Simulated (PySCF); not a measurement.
Run report: C3H3N3, geometry relaxation

C3H3N3 (1,2,4-Triazine), SMILES c1cnncn1, computed with PBE0-D3(BJ)/def2-SVP geometry optimisation, gas phase (PySCF 2.14.0).

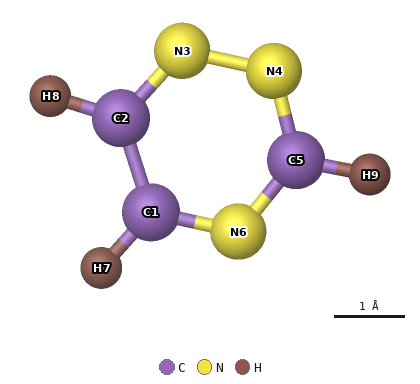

The starting structure (ball-and-stick view, seen on its broad side; atoms are numbered from 1 in the order of the input). Bond lengths as drawn: C–C 1.42 Å, C–H 1.07 to 1.08 Å, C–N 1.28 to 1.32 Å and N–N 1.35 Å.

Input file:
```
{"job": {"xc": "PBE0", "basis": "def2-SVP", "d3": "d3bj", "grid": 1, "shake": 0.01, "kind": "geom"}, "charge": 0, "multiplicity": 1}
C     -0.802140    -0.721100     0.064780
C     -1.005240     0.675530    -0.108050
N      0.023540     1.483540    -0.188500
N      1.276510     0.988600    -0.097030
C      1.380340    -0.320230     0.056290
N      0.389870    -1.193690     0.146560
H     -1.640650    -1.391760     0.122550
H     -1.956020     1.149570    -0.186650
H      2.391600    -0.687630     0.156320
```

The first line tells a small driver script what to run in PySCF; the rest is the geometry in Å.

Run as:
```bash
OMP_NUM_THREADS=1 python <driver script> task.json out
```

Output:
```
step   0  E = -279.79524879  max force = 0.034042
step   1  E = -279.79917729  max force = 0.006129
step   2  E = -279.79926672  max force = 0.002975
step   3  E = -279.79927737  max force = 0.001784
step   4  E = -279.79929763  max force = 0.001028
step   5  E = -279.79930051  max force = 0.000871
step   6  E = -279.79930219  max force = 0.000245
optimisation converged
```

Trajectory as extended XYZ (Å, eV, eV/Å), 7 frames, from step=0 to step=6:
```
9
Properties=species:S:1:pos:R:3:forces:R:3 step=0 energy=-7613.61652
C    -0.8021   -0.7211    0.0648   -1.3298   1.7505  -0.2676
C    -1.0052    0.6755   -0.1080    1.1707  -1.1178   0.1248
N     0.0235    1.4835   -0.1885    1.2821   0.3261   0.0235
N     1.2765    0.9886   -0.0970   -1.3269   0.1299  -0.1368
C     1.3803   -0.3202    0.0563    0.4091   0.8147   0.1587
N     0.3899   -1.1937    0.1466    1.0055  -1.3282   0.1082
H    -1.6406   -1.3918    0.1226   -0.6199  -0.5617   0.0777
H    -1.9560    1.1496   -0.1867   -1.1122   0.2650  -0.0489
H     2.3916   -0.6876    0.1563    0.5214  -0.2785  -0.0395
9
Properties=species:S:1:pos:R:3:forces:R:3 step=1 energy=-7613.72342
C    -0.9744   -0.4781   -0.1051    0.3152  -0.2756   0.0454
C    -1.1325    0.8963   -0.2735   -0.2276   0.2553  -0.0627
N    -0.0839    1.7091   -0.3696   -0.0402  -0.1502   0.0052
N     1.1218    1.1887   -0.2888    0.0251   0.1044   0.0498
C     1.2401   -0.1229   -0.1042   -0.0509  -0.0293  -0.0581
N     0.2438   -1.0018   -0.0158   -0.2783   0.0529   0.0143
H    -1.8319   -1.1628   -0.0430    0.0589   0.0940  -0.0040
H    -2.1258    1.3647   -0.3432    0.2055  -0.0714   0.0175
H     2.2640   -0.5058   -0.0280   -0.0076   0.0199  -0.0074
9
Properties=species:S:1:pos:R:3:forces:R:3 step=2 energy=-7613.72585
C    -0.9684   -0.4781   -0.1034   -0.0144  -0.1530   0.0130
C    -1.1363    0.8972   -0.2773    0.1251   0.0225  -0.0052
N    -0.0860    1.7062   -0.3658   -0.0770   0.0457   0.0201
N     1.1204    1.1901   -0.2782   -0.0175  -0.0293  -0.0195
C     1.2367   -0.1242   -0.1083    0.1060   0.0088   0.0303
N     0.2432   -1.0058   -0.0154   -0.1244   0.1047  -0.0339
H    -1.8261   -1.1576   -0.0382   -0.0256   0.0097   0.0116
H    -2.1236    1.3641   -0.3480    0.0211  -0.0121  -0.0082
H     2.2614   -0.5046   -0.0364    0.0067   0.0030  -0.0082
9
Properties=species:S:1:pos:R:3:forces:R:3 step=3 energy=-7613.72614
C    -0.9719   -0.4838   -0.1023    0.0917   0.0894  -0.0209
C    -1.1312    0.8937   -0.2780   -0.0313   0.0097   0.0129
N    -0.0864    1.7082   -0.3611   -0.0501  -0.0074   0.0118
N     1.1204    1.1939   -0.2740    0.0321  -0.0818  -0.0072
C     1.2360   -0.1214   -0.1097    0.0565   0.0206   0.0143
N     0.2409   -1.0033   -0.0174    0.0084  -0.0263  -0.0060
H    -1.8319   -1.1588   -0.0338   -0.0250  -0.0198   0.0074
H    -2.1154    1.3606   -0.3514   -0.0821   0.0264  -0.0123
H     2.2609   -0.5018   -0.0434   -0.0003  -0.0108  -0.0001
9
Properties=species:S:1:pos:R:3:forces:R:3 step=4 energy=-7613.72670
C    -0.9705   -0.4814   -0.1027    0.0385   0.0132  -0.0110
C    -1.1344    0.8952   -0.2779    0.0250  -0.0005   0.0139
N    -0.0878    1.7073   -0.3607   -0.0082  -0.0008   0.0083
N     1.1197    1.1917   -0.2740    0.0352  -0.0263  -0.0088
C     1.2391   -0.1230   -0.1094   -0.0423   0.0529   0.0026
N     0.2418   -1.0027   -0.0177   -0.0004  -0.0318  -0.0024
H    -1.8303   -1.1577   -0.0339   -0.0091  -0.0116   0.0055
H    -2.1203    1.3616   -0.3514   -0.0333   0.0091  -0.0077
H     2.2640   -0.5037   -0.0434   -0.0054  -0.0041  -0.0004
9
Properties=species:S:1:pos:R:3:forces:R:3 step=5 energy=-7613.72677
C    -0.9690   -0.4813   -0.1033   -0.0138  -0.0314   0.0034
C    -1.1343    0.8957   -0.2760    0.0116   0.0198  -0.0022
N    -0.0876    1.7079   -0.3595   -0.0182  -0.0001  -0.0049
N     1.1203    1.1919   -0.2759   -0.0167  -0.0109   0.0111
C     1.2377   -0.1222   -0.1099    0.0448   0.0058  -0.0086
N     0.2427   -1.0041   -0.0187   -0.0302   0.0191   0.0003
H    -1.8289   -1.1584   -0.0340    0.0025   0.0069  -0.0020
H    -2.1221    1.3612   -0.3502    0.0167  -0.0088   0.0044
H     2.2624   -0.5034   -0.0438    0.0033  -0.0003  -0.0015
9
Properties=species:S:1:pos:R:3:forces:R:3 step=6 energy=-7613.72682
C    -0.9693   -0.4818   -0.1032    0.0011  -0.0044   0.0016
C    -1.1344    0.8954   -0.2755    0.0045   0.0065  -0.0010
N    -0.0883    1.7080   -0.3586   -0.0083  -0.0012   0.0001
N     1.1198    1.1922   -0.2749    0.0032  -0.0087   0.0030
C     1.2385   -0.1219   -0.1108    0.0058   0.0126  -0.0031
N     0.2427   -1.0035   -0.0195   -0.0068  -0.0032  -0.0006
H    -1.8292   -1.1586   -0.0335    0.0005   0.0001  -0.0013
H    -2.1218    1.3605   -0.3494    0.0000  -0.0011   0.0025
H     2.2633   -0.5030   -0.0457   -0.0001  -0.0006  -0.0012
```

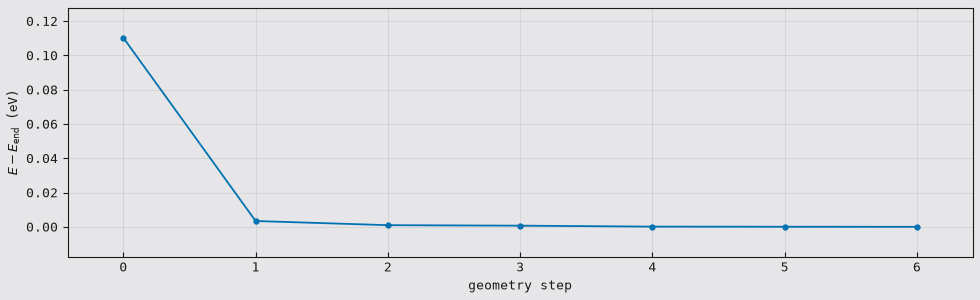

Progress of the relaxation, step by step (steps are counted from 0).

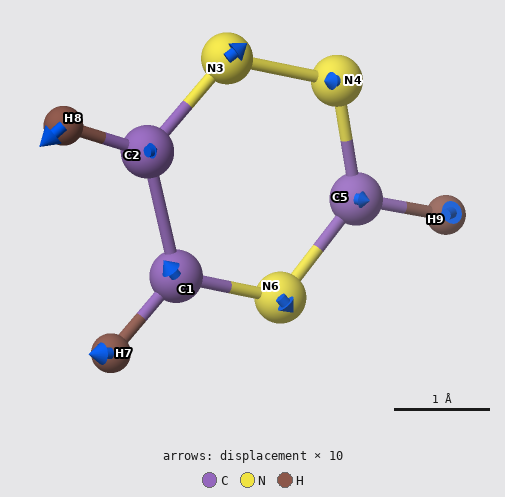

The starting structure with the displacements as blue arrows, magnified 10 times (ball-and-stick view, seen at a tilt). The two geometries are laid on each other by the best rigid fit. Over 6 geometry steps the energy falls by 0.110 eV. The largest force component goes from 1.8 to 0.013 eV/Å. The atom that moves furthest after the best rigid fit is H8 (0.034 Å). By element the largest moves are H 0.034 Å, N 0.027 Å, C 0.023 Å. Among the contacts that change: C1–N6 1.285 → 1.322 Å, N3–N4 1.350 → 1.316 Å, C2–H8 1.065 → 1.094 Å, C1–C2 1.422 → 1.398 Å. Among the angles that change: C1–C2–H8 125.0° → 122.3°, N3–N4–C5 116.3° → 118.5°. (Atoms are counted from 1 in the order of the input.)

Key numbers:

| quantity | value |
| --- | --- |
| outcome | converged |
| total energy | −279.799302 hartree |
| dipole moment | 2.59 D |
| point group | Cs |
| hardware | 1 CPU thread, shared host |
| wall time | 14 s |
| peak memory | 0.4 GiB |

Hardware: one thread of Intel Xeon 6975P-C. The machine was shared with other jobs.
